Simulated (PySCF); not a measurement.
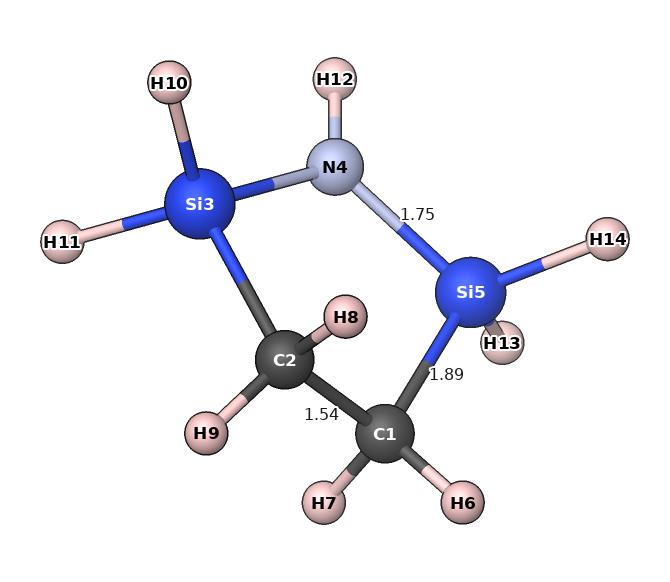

Bond lengths are marked in Å; every bond is drawn as one stick. The computed structure is the end point of a PBE0-D3(BJ)/def2-SVP optimisation. No frequency run is at hand to confirm it as a minimum.

> Assign a bond order to each marked bond.

C1–C2 single; C1–Si5 single; N4–Si5 single.

> Give the structure as SMILES.

C1C[SiH2]N[SiH2]1

The PBE0-D3(BJ)/def2-SVP geometry optimisation behind this (14 atoms in its input) took 56 s (wall time) on one thread of Arm Neoverse V1, with a peak memory of 0.53 GiB. The host was shared with other jobs.
